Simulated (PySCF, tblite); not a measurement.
# C₅H₁₃GeN: geometry, infrared bands and NMR shifts

Wanted: the infrared bands and NMR shifts of C₅H₁₃GeN (`C=[C]([GeH3])CCCN`), by calculation.

Programs: tblite 0.8.0 and PySCF 2.14.0, with density-fitted response routines of our own. Each step states its level of theory. These are calculated values for one molecule in the gas phase, unless marked as measured. Atoms are numbered from 0 throughout.

### Step 1. The molecule as given

20 atoms, charge 0, multiplicity 1; geometry from: force field or distance geometry start.

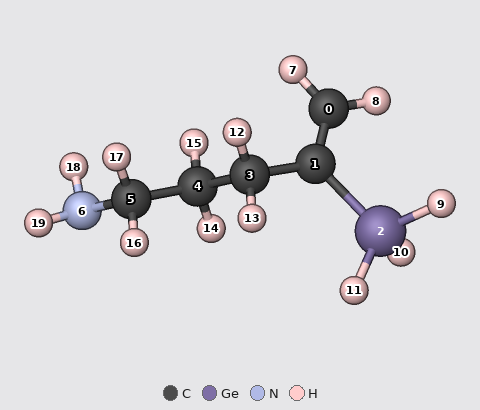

As it starts; carbon dark grey, germanium purple, nitrogen light blue, hydrogen pink, atoms numbered.

### Step 2. Relaxing the molecule with GFN2-xTB

Job settings and geometry (Å):

```
{"job": {"kind": "relax", "xc": "GFN2-xTB", "basis": "xTB"}, "charge": 0, "multiplicity": 1}
C     -1.858700     1.478300     0.617300
C     -1.575300     0.312300     0.037900
Ge    -2.794600    -1.168300     0.221800
C     -0.301500     0.135800    -0.752500
C      0.920000     0.067700     0.188100
C      2.203000    -0.147300    -0.622600
N      3.354600    -0.217100     0.277100
H     -1.190700     2.335000     0.530900
H     -2.782000     1.602700     1.182200
H     -4.175200    -0.762800    -0.385800
H     -2.989700    -1.507700     1.717500
H     -2.255000    -2.409700    -0.525000
H     -0.198800     0.967400    -1.457600
H     -0.356100    -0.815700    -1.331400
H      0.793600    -0.758200     0.905700
H      1.000700     1.021200     0.764200
H      2.133500    -1.095800    -1.186300
H      2.349400     0.682100    -1.343400
H      3.515600     0.735400     0.688100
H      4.202100    -0.444700    -0.288800
```

The run is started by

```
OMP_NUM_THREADS=1 python probes_run.py task.json out
```

One launch serves the whole session: the jobs run in the order shown.

Log:

```text
step      E/eV     max force
  0    -601.73255    1.209
  1    -601.81986    0.627
  2    -601.85819    0.503
  3    -601.87563    0.451
  4    -601.88634    0.330
  5    -601.89205    0.177
  6    -601.89643    0.236
  7    -601.89975    0.204
  8    -601.90217    0.117
  9    -601.90371    0.090
 10    -601.90480    0.086
 11    -601.90559    0.075
 12    -601.90618    0.061
 13    -601.90660    0.041
 14    -601.90689    0.039
 15    -601.90717    0.043
 16    -601.90753    0.051
 17    -601.90800    0.056
 18    -601.90847    0.053
 19    -601.90883    0.042
 20    -601.90914    0.036
 21    -601.90947    0.048
 22    -601.90985    0.051
 23    -601.91022    0.047
 24    -601.91059    0.041
 25    -601.91103    0.059
 26    -601.91162    0.060
 27    -601.91227    0.060
 28    -601.91278    0.046
 29    -601.91315    0.044
 30    -601.91351    0.049
 31    -601.91399    0.055
 32    -601.91458    0.062
 33    -601.91522    0.070
 34    -601.91593    0.063
 35    -601.91681    0.072
 36    -601.91786    0.081
 37    -601.91892    0.078
 38    -601.91987    0.078
 39    -601.92078    0.078
 40    -601.92177    0.074
 41    -601.92278    0.062
 42    -601.92360    0.072
 43    -601.92417    0.103
 44    -601.92477    0.093
 45    -601.92563    0.075
 46    -601.92772    0.090
 47    -601.92886    0.119
 48    -601.93048    0.108
 49    -601.93175    0.099
 50    -601.93320    0.104
 51    -601.93450    0.092
 52    -601.93603    0.090
 53    -601.93754    0.084
 54    -601.93896    0.075
 55    -601.94021    0.091
 56    -601.94164    0.107
 57    -601.94337    0.106
 58    -601.94540    0.092
 59    -601.94692    0.087
 60    -601.94844    0.088
 61    -601.94969    0.085
 62    -601.95070    0.072
 63    -601.95154    0.072
 64    -601.95261    0.103
 65    -601.95412    0.093
 66    -601.95517    0.081
 67    -601.95595    0.069
 68    -601.95656    0.065
 69    -601.95734    0.075
 70    -601.95819    0.078
 71    -601.95895    0.066
 72    -601.95953    0.066
 73    -601.96006    0.054
 74    -601.96066    0.066
 75    -601.96135    0.071
 76    -601.96199    0.063
 77    -601.96250    0.070
 78    -601.96293    0.048
 79    -601.96336    0.056
 80    -601.96373    0.045
 81    -601.96404    0.040
 82    -601.96439    0.047
 83    -601.96486    0.068
 84    -601.96549    0.088
 85    -601.96624    0.089
 86    -601.96706    0.068
 87    -601.96788    0.082
 88    -601.96878    0.097
 89    -601.96980    0.099
 90    -601.97081    0.102
 91    -601.97165    0.071
 92    -601.97230    0.054
 93    -601.97280    0.049
 94    -601.97315    0.081
 95    -601.97359    0.072
 96    -601.97390    0.039
 97    -601.97419    0.034
 98    -601.97436    0.044
 99    -601.97471    0.057
100    -601.97500    0.041
101    -601.97521    0.030
102    -601.97532    0.029
103    -601.97545    0.031
104    -601.97560    0.035
105    -601.97574    0.035
106    -601.97586    0.026
107    -601.97595    0.027
108    -601.97607    0.029
109    -601.97624    0.036
110    -601.97647    0.037
111    -601.97679    0.048
112    -601.97717    0.048
113    -601.97762    0.054
114    -601.97818    0.058
115    -601.97888    0.060
116    -601.97971    0.062
117    -601.98055    0.073
118    -601.98127    0.075
119    -601.98132    0.127
120    -601.98234    0.067
121    -601.98275    0.054
122    -601.98337    0.048
123    -601.98376    0.064
124    -601.98431    0.047
125    -601.98475    0.057
126    -601.98502    0.042
127    -601.98536    0.055
128    -601.98574    0.057
129    -601.98615    0.048
130    -601.98651    0.037
131    -601.98699    0.055
132    -601.98747    0.069
133    -601.98807    0.071
134    -601.98882    0.062
135    -601.98964    0.067
136    -601.99040    0.071
137    -601.99105    0.062
138    -601.99171    0.059
139    -601.99243    0.048
140    -601.99273    0.033
141    -601.99312    0.033
142    -601.99344    0.038
143    -601.99382    0.044
144    -601.99425    0.050
145    -601.99470    0.053
146    -601.99520    0.070
147    -601.99575    0.058
148    -601.99648    0.060
149    -601.99685    0.051
150    -601.99726    0.037
151    -601.99757    0.042
152    -601.99792    0.038
153    -601.99827    0.045
154    -601.99860    0.045
155    -601.99891    0.038
156    -601.99916    0.035
157    -601.99934    0.031
158    -601.99951    0.028
159    -601.99971    0.029
160    -601.99992    0.031
161    -602.00015    0.035
162    -602.00037    0.031
163    -602.00057    0.029
164    -602.00079    0.030
165    -602.00104    0.062
166    -602.00127    0.055
167    -602.00155    0.034
168    -602.00177    0.026
169    -602.00184    0.024
170    -602.00195    0.020
171    -602.00203    0.018
172    -602.00210    0.019
173    -602.00219    0.020
174    -602.00231    0.024
175    -602.00245    0.026
176    -602.00258    0.028
177    -602.00271    0.026
178    -602.00283    0.017
179    -602.00291    0.014
180    -602.00297    0.012
181    -602.00301    0.010
```

Relaxation path: (not every step is listed)

| step | energy from step 0 (eV) | largest force (eV/Å) |
| --- | --- | --- |
| 0 | 0.0000 | 1.2086 |
| 1 | -0.0873 | 0.6270 |
| 2 | -0.1256 | 0.5026 |
| 3 | -0.1431 | 0.4508 |
| 4 | -0.1538 | 0.3298 |
| 5 | -0.1595 | 0.1766 |
| 6 | -0.1639 | 0.2361 |
| 7 | -0.1672 | 0.2042 |
| 8 | -0.1696 | 0.1167 |
| 24 | -0.1780 | 0.0407 |
| 40 | -0.1892 | 0.0740 |
| 56 | -0.2091 | 0.1074 |
| 72 | -0.2270 | 0.0665 |
| 88 | -0.2362 | 0.0973 |
| 104 | -0.2431 | 0.0346 |
| 120 | -0.2498 | 0.0666 |
| 136 | -0.2579 | 0.0710 |
| 152 | -0.2654 | 0.0379 |
| 168 | -0.2692 | 0.0256 |
| 176 | -0.2700 | 0.0281 |
| 177 | -0.2702 | 0.0262 |
| 178 | -0.2703 | 0.0170 |
| 179 | -0.2704 | 0.0145 |
| 180 | -0.2704 | 0.0115 |
| 181 | -0.2705 | 0.0097 |

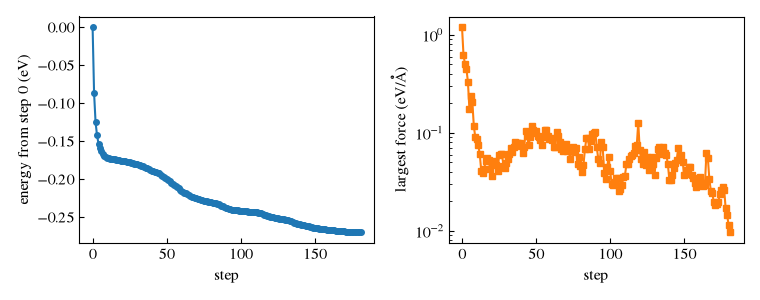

Energy and largest force along the relaxation.

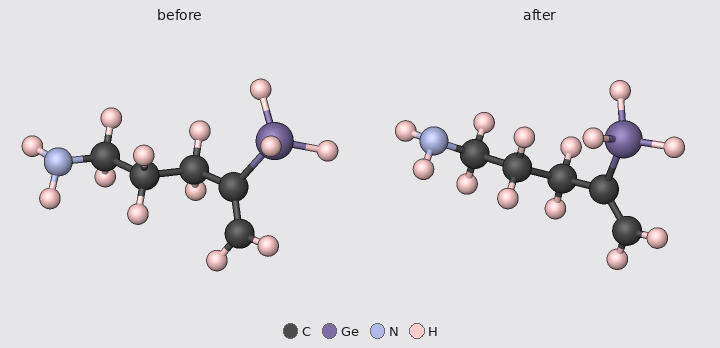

Before and after, at one scale.

Close pairs (by a distance rule), those that changed most:

| bond | before (Å) | after (Å) | change (Å) |
| --- | --- | --- | --- |
| Ge2–H9 | 1.562 | 1.496 | -0.066 |
| Ge2–H10 | 1.546 | 1.496 | -0.050 |
| Ge2–H11 | 1.546 | 1.496 | -0.050 |
| N6–H18 | 1.050 | 1.015 | -0.035 |
| C1–Ge2 | 1.927 | 1.959 | +0.032 |
| N6–H19 | 1.044 | 1.014 | -0.030 |
| C4–H15 | 1.117 | 1.093 | -0.024 |
| C3–H13 | 1.115 | 1.095 | -0.020 |

The final coordinates are the input of the step that follows.

### Step 3. Infrared spectrum with GFN2-xTB

Job settings and geometry (Å):

```
{"job": {"kind": "ir", "xc": "GFN2-xTB", "basis": "xTB"}, "charge": 0, "multiplicity": 1}
C     -2.288218     1.651192     0.092947
C     -1.599211     0.535105    -0.092908
Ge    -2.295451    -1.181820     0.544004
C     -0.273558     0.519529    -0.791384
C      0.821063    -0.037495     0.116012
C      2.170149    -0.123013    -0.591871
N      3.150111    -0.737551     0.289164
H     -1.934362     2.615108    -0.243704
H     -3.245240     1.645621     0.591519
H     -3.775534    -1.094465     0.739927
H     -1.699316    -1.603317     1.850094
H     -2.007552    -2.271577    -0.439906
H     -0.007255     1.527026    -1.123618
H     -0.350975    -0.118764    -1.677860
H      0.544751    -1.043088     0.447303
H      0.913670     0.594318     1.003451
H      2.076249    -0.762794    -1.474471
H      2.463674     0.884335    -0.937616
H      3.286309    -0.163639     1.115113
H      4.045550    -0.824034    -0.178623
```

Log:

```text
mode    cm-1     km/mol
  1      44.0      1.33
  2      67.4      2.93
  3     107.5      0.70
  4     113.7      1.58
  5     124.8      0.52
  6     206.1      0.05
  7     267.0     47.87
  8     295.6      3.52
  9     313.6      4.66
 10     381.9      8.86
 11     423.6      7.39
 12     521.6     87.01
 13     563.3     19.86
 14     576.7     83.95
 15     708.8      7.74
 16     779.1    406.88
 17     786.8     12.61
 18     851.2    103.12
 19     867.6     55.64
 20     872.2     86.73
 21     903.5     30.32
 22     933.5    105.95
 23     959.3     11.20
 24     988.8      1.64
 25    1061.9      3.70
 26    1085.9      1.51
 27    1116.0     18.45
 28    1133.3     13.13
 29    1187.4      8.03
 30    1221.3     11.79
 31    1246.7      3.92
 32    1274.5      2.29
 33    1284.4      4.71
 34    1335.9      2.02
 35    1374.0     16.90
 36    1414.6      0.15
 37    1477.5      1.17
 38    1480.7      0.21
 39    1493.5      0.93
 40    1565.7     30.53
 41    1679.2      2.05
 42    1975.5    158.02
 43    2058.8    457.71
 44    2069.4    468.11
 45    2805.1    103.80
 46    2927.5     20.04
 47    2943.0     24.41
 48    2954.4     13.94
 49    2956.2     96.49
 50    2966.0     88.63
 51    3057.5     44.09
 52    3083.4     50.42
 53    3386.1     12.47
 54    3419.2     12.70
```

The strongest bands and the atoms that carry them (share of the mass-weighted mode):

| cm⁻¹ | km/mol | atoms |
| --- | --- | --- |
| 779 | 406.9 | H9 33 %, H11 31 %, H10 25 % |
| 851 | 103.1 | H11 44 %, H9 36 %, H10 18 % |
| 934 | 106.0 | H19 25 %, H18 24 %, N6 13 % |
| 1976 | 158.0 | H11 34 %, H10 34 %, H9 31 % |
| 2059 | 457.7 | H10 62 %, H11 30 % |
| 2069 | 468.1 | H9 61 %, H11 34 % |
| 2805 | 103.8 | H17 92 % |
| 2956 | 96.5 | H12 73 %, H14 15 % |

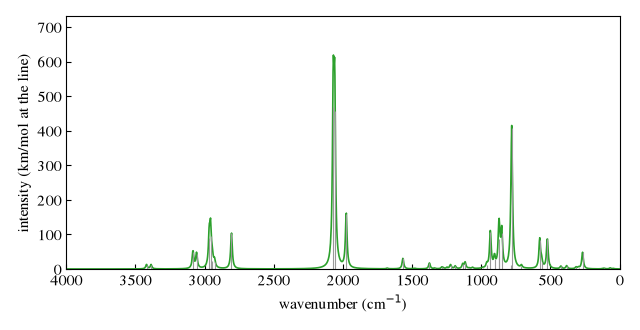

The infrared spectrum from these modes, unscaled. Lines are broadened to a width of 14 cm⁻¹ (Lorentzian).

### Step 4. Nuclear shieldings: PBE0/pcSseg-1

Same as in step 3 but for these lines:

```diff
@@ -1,2 +1,2 @@
-{"job": {"kind": "ir", "xc": "GFN2-xTB", "basis": "xTB"}, "charge": 0, "multiplicity": 1}
+{"job": {"kind": "nmr", "xc": "PBE0", "basis": "pcSseg-1"}, "charge": 0, "multiplicity": 1}
 C     -2.288218     1.651192     0.092947
```

Method: GIAO PBE0/pcSseg-1 NMR shielding, non-relativistic, gas phase.

Log:

```text
coarse grid: 70576 points
cycle   1  E = -2329.1621131044  dE = -6.938e-02  |g| = 9.336e-01  |ddm| = 3.990e+00
cycle   2  E = -2329.1374411803  dE =  2.467e-02  |g| = 9.499e-01  |ddm| = 1.086e+00
cycle   3  E = -2329.2465206014  dE = -1.091e-01  |g| = 8.572e-02  |ddm| = 6.595e-01
cycle   4  E = -2329.2476681431  dE = -1.148e-03  |g| = 3.072e-02  |ddm| = 8.499e-02
cycle   5  E = -2329.2478580186  dE = -1.899e-04  |g| = 9.362e-03  |ddm| = 2.828e-02
cycle   6  E = -2329.2478784418  dE = -2.042e-05  |g| = 2.900e-03  |ddm| = 1.051e-02
cycle   7  E = -2329.2478803907  dE = -1.949e-06  |g| = 6.679e-04  |ddm| = 2.996e-03
final grid: 149912 points
cycle   8  E = -2329.2479613156  dE =  1.471e-08  |g| = 9.285e-04  |ddm| = 2.678e-03
cycle   9  E = -2329.2479610407  dE =  2.749e-07  |g| = 1.421e-03  |ddm| = 1.969e-03
cycle  10  E = -2329.2479615085  dE = -4.677e-07  |g| = 1.600e-04  |ddm| = 1.229e-03
cycle  11  E = -2329.2479615149  dE = -6.407e-09  |g| = 1.912e-05  |ddm| = 1.505e-04
cycle  12  E = -2329.2479615150  dE = -7.003e-11  |g| = 3.699e-06  |ddm| = 2.177e-05
converged SCF energy = -2329.2479615150

GIAO shielding tensors (ppm)
atom      isotropic    diamagn.    paramagn.     s11        s22        s33       span
  0 C       54.521     251.066    -196.545    -57.337     78.229    142.672    200.009
  1 C       30.961     263.113    -232.153    -80.378     15.297    157.964    238.341
  2 Ge    1565.042    2755.205   -1190.164   1451.275   1556.950   1686.899    235.624
  3 C      142.481     247.849    -105.367    127.177    135.397    164.870     37.693
  4 C      147.662     250.863    -103.201    128.885    143.903    170.199     41.314
  5 C      137.585     245.403    -107.817    119.039    132.777    160.941     41.902
  6 N      228.842     310.824     -81.982    188.406    240.066    258.053     69.647
  7 H       25.624      31.489      -5.865     22.079     24.734     30.059      7.980
  8 H       26.121      30.174      -4.052     22.855     23.663     31.846      8.991
  9 H       28.058      29.294      -1.237     21.440     22.934     39.799     18.360
 10 H       27.641      29.384      -1.743     20.925     23.641     38.359     17.434
 11 H       27.946      29.206      -1.260     21.236     23.828     38.775     17.539
 12 H       29.463      33.746      -4.283     25.185     29.656     33.547      8.361
 13 H       29.422      32.538      -3.116     25.933     29.347     32.985      7.051
 14 H       29.802      33.694      -3.893     24.360     30.451     34.593     10.232
 15 H       30.542      34.252      -3.709     26.706     31.263     33.658      6.953
 16 H       29.007      30.822      -1.815     24.749     29.766     32.507      7.758
 17 H       28.465      31.114      -2.649     22.608     29.555     33.233     10.625
 18 H       31.481      30.277       1.204     24.524     30.321     39.597     15.073
 19 H       30.832      27.563       3.268     23.267     27.533     41.694     18.427
```

It took 2.1 min on 1 thread of Intel Xeon at 2.50GHz, shared host; peak memory 0.94 GiB.

Shifts follow as δ = σ(reference) − σ, with reference shieldings (ppm) from runs at the same level and on the same kind of geometry: 1H TMS 31.72, 13C TMS 186.9, 15N NH3 267.7, 73Ge GeMe4 1331. The references are single molecules in the gas phase, so shifts against H2O, NH3, PH3, H3PO4 or CFCl3 are not on the usual liquid scales and can be off by tens of ppm. Atoms listed in one row are averaged.

| atoms | environment | σ (ppm) | δ (ppm) |
| --- | --- | --- | --- |
| C1 | fully substituted alkene carbon | 31.0 | 156.0 |
| C0 | terminal =CH2 carbon | 54.5 | 132.4 |
| C5 | sp3 CH2 bonded to N | 137.6 | 49.3 |
| C3 | allylic sp3 CH2 | 142.5 | 44.4 |
| C4 | sp3 CH2 | 147.7 | 39.3 |
| H7 | hydrogen on a terminal =CH2 carbon | 25.62 | 6.09 |
| H8 | hydrogen on a terminal =CH2 carbon | 26.12 | 5.60 |
| H9, H10, H11 | hydrogen on a germanium bonded to C | 27.88 | 3.84 |
| H16, H17 | hydrogen on an sp3 CH2 bonded to N | 28.74 | 2.98 |
| H12, H13 | hydrogen on an allylic sp3 CH2 | 29.44 | 2.27 |
| H14, H15 | hydrogen on an sp3 CH2 | 30.17 | 1.55 |
| H18, H19 | hydrogen on an amine nitrogen | 31.16 | 0.56 |
| Ge2 | germanium bonded to C, 3 H | 1565 | -234 |
| N6 | amine nitrogen | 228.8 | 38.9 |

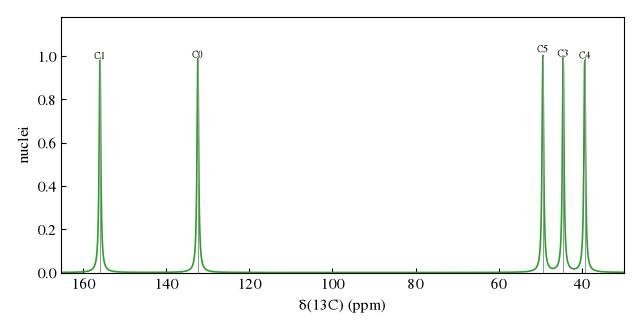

13C lines at the computed shifts, without couplings. Lines are broadened to a width of 0.47 ppm (Lorentzian).

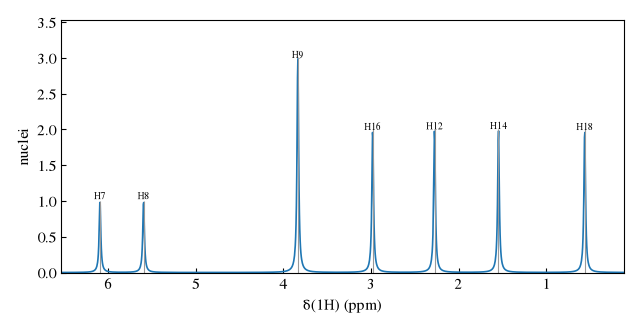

1H lines at the computed shifts, without couplings. Lines are broadened to a width of 0.02 ppm (Lorentzian).

Charges from the same density, by scheme (e):

| atoms | Mulliken | IAO | Hirshfeld | ESP fit |
| --- | --- | --- | --- | --- |
| C0 | -0.07 | -0.31 | -0.11 | -0.53 |
| C1 | -0.61 | -0.20 | -0.07 | 0.11 |
| Ge2 | 0.34 | 0.46 | 0.29 | 0.18 |
| C3 | -0.11 | -0.25 | -0.07 | -0.31 |
| C4 | -0.28 | -0.25 | -0.07 | 0.19 |
| C5 | -0.05 | -0.14 | -0.03 | 0.28 |
| N6 | -0.45 | -0.58 | -0.24 | -1.00 |

Hirshfeld charges:

C0 -0.11; C1 -0.07; Ge2 0.29; C3 -0.07; C4 -0.07; C5 -0.03; N6 -0.24; H7 0.04; H8 0.04; H9 -0.07; H10 -0.07; H11 -0.07; H12 0.04; H13 0.04; H14 0.03; H15 0.03; H16 0.04; H17 0.02; H18 0.11; H19 0.11

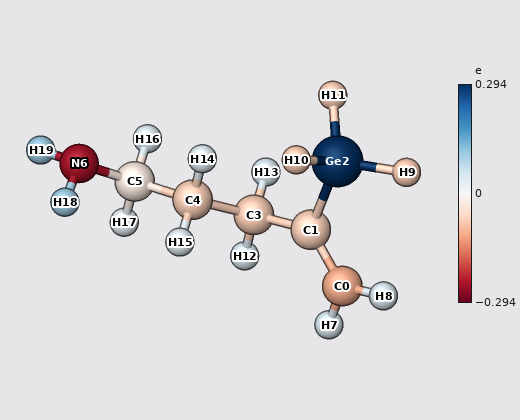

Hirshfeld charges, as colours on the atoms.

Mayer bond orders: C0–C1 1.98, C1–Ge2 0.83, C1–C3 1.03, C3–C4 1.01, C4–C5 1.04, C5–N6 1.03.

### Step 5. Summary of results

| quantity | value |
| --- | --- |
| strongest single infrared mode (GFN2-xTB) | 2069 cm⁻¹, 468 km/mol |
| zero-point energy (GFN2-xTB) | 102.5 kcal/mol |
| 13C shifts against TMS (PBE0/pcSseg-1) | 156.0, 132.4, 49.3, 44.4, 39.3 ppm |
| 1H shifts against TMS (PBE0/pcSseg-1, means over atoms taken as alike) | 6.09, 5.60, 3.84, 2.98, 2.27, 1.55, 0.56 ppm |
| 73Ge shifts against GeMe4 (PBE0/pcSseg-1) | -234 ppm |
| 15N shifts against NH3 (PBE0/pcSseg-1) | 38.9 ppm |

Relaxing lowered the energy by 0.270 eV in 181 steps; the close pair that moved most is Ge2–H9, from 1.562 to 1.496 Å. No mode is imaginary among the 54: a minimum at this level. The strongest single mode, at 2069 cm⁻¹, moves mainly H9 and H11. Unscaled tight-binding wavenumbers are off by several per cent, some by more. Its intensities can rank the bands wrongly. The most deshielded carbon is C1 (fully substituted alkene carbon), at 156.0 ppm: the olefinic region. Spin-orbit coupling is left out, which matters for shieldings and couplings at and beside the heavy atoms.
